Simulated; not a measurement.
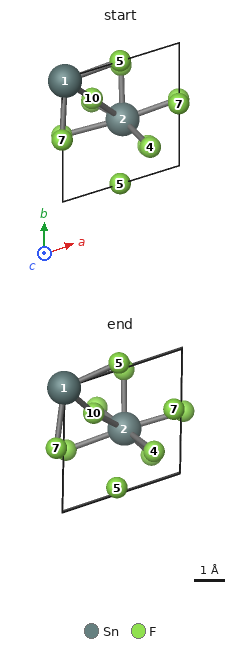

The structure of solid SnF4 (a generated structure, set up in P1) (coarse preliminary run) before (top) and after (bottom) a relaxation, at one scale.

The picture is a ball-and-stick view of the cell of the calculation, reduced to other axes, seen along the c axis. Lengths and directions refer to the drawn axes.

Theory: DFT PBE, scalar-relativistic, plane waves, PAW.

Input file:
```yaml
crystal:
  lattice:
    - [2.4939911695, -2.4165085663, 2.3680526913]
    - [2.4726340644, 2.3987562051, -2.3644479474]
    - [-0.0141476172, 4.8870264028, 4.80426227]
  atoms:
    - { symbol: Sn, position: [1.0203017985, 1.0197014036, -0.010492305] }
    - { symbol: Sn, position: [0.4787500632, 0.5138253596, 0.5052175706] }
    - { symbol: F, position: [0.2562049055, 0.2484415782, 0.263415689] }
    - { symbol: F, position: [0.7757793708, 0.7511395879, 0.7550975587] }
    - { symbol: F, position: [-0.0041559854, 0.4930635063, 0.968227794] }
    - { symbol: F, position: [0.456141675, 0.9937941725, 0.5066523364] }
    - { symbol: F, position: [0.4937519106, -0.0047830336, 0.9939944104] }
    - { symbol: F, position: [1.0338288583, 0.4994321196, 0.5181195713] }
    - { symbol: F, position: [0.7575808252, 0.7324796293, 0.255189512] }
    - { symbol: F, position: [0.2318165783, 0.2529056765, 0.7445778627] }
basis:
  ecutwfc: 420
kpoints:
  mp_grid: { grid: [6, 6, 4] }
hamiltonian:
  xc: pbe
scf:
  occupations: { method: gaussian, width: 0.2 }
  lower_state_search: "off"
output:
  forces: true
  stress: true
  eigenvalues: true
relax:
  adjacent_minimum: "off"
  f_tol: 0.025
  max_steps: 60
  cell: { stress_tol: 0.25 }
```

Launched with:
```bash
dft run input.yaml --threads 1 --pin off --max-ram 2560MiB --backend cpu --events-out ev --progress --plain --runs-dir out
```

### Describe what moved and what it gained.

The run was cut off at its time limit before the relaxation converged, so the last structure is only a point on the way. Over 2 geometry steps the energy falls by 130 meV per atom. Largest force component: 2.9 eV/Å at the start, 0.48 eV/Å at the end. The pressure goes from 10.39 to 0.02 GPa. The atom that moves furthest relative to the cell is F7 (0.27 Å roughly along [−2 1 1]). By element the largest moves are F 0.27 Å, Sn 0.12 Å. The drawn cell changes as follows: a 4.178 → 4.238 Å (+1.4 %), b 4.203 → 4.267 Å (+1.5 %), c 6.853 → 6.897 Å (+0.6 %), α 89.1° → 90.1°, β 89.3° → 89.9°, γ 72.7° → 70.7°; the volume changes by +2.5 %. Some distances before and after: Sn2–F8 1.857 → 2.027 Å, Sn1–F9 2.281 → 2.130 Å, Sn2–F8 (another image) 2.352 → 2.249 Å, Sn1–F10 2.013 → 2.115 Å. Among the angles between lasting bonds that change: Sn1–F7–Sn1 174.4° → 166.0°, Sn1–F10–Sn2 175.7° → 170.0°, Sn1–F4–Sn2 172.4° → 176.1°. The space group stays P1 (No. 1). Cost: 2.7 min on 1 thread of Arm Neoverse V2 (shared host), peak memory 0.56 GiB.
